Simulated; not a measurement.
# Soft modes of GeCl₂

GeCl₂, hexagonal, space group P6̄m2 (No. 187), a = 3.702 Å and c = 7.364 Å. Frequencies computed with PBEsol by density-functional perturbation theory on 3 × 3 × 2 wavevectors, at the computed lattice constants.

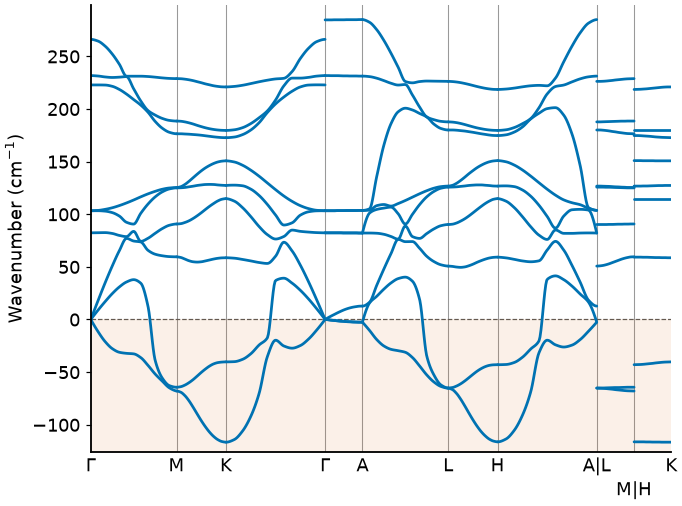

Imaginary frequencies are drawn below zero, as usual. Two branches dip below zero; the softest mode has 117i cm⁻¹, at K and H. A static lattice of this kind isn't a minimum of the energy with PBEsol: displacing the atoms along the softest mode lowers it. Interpolated over the whole Brillouin zone, roughly 18 % of the modes are imaginary.

The structure was drawn up for calculations; no measured crystal of this kind stands behind it. Its layers are held together partly by dispersion forces, which PBEsol leaves out, so spacings and soft modes between them are uncertain.

Run time: 2.6 min on 2 threads of Intel Xeon Platinum 8259CL at 2.50GHz (Skylake/Cascade Lake), shared host (DFPT phonons, PBEsol, GeCl2, 3 atoms, k-mesh 6×6×4, cutoff 420 eV, q-mesh 3×3×2).
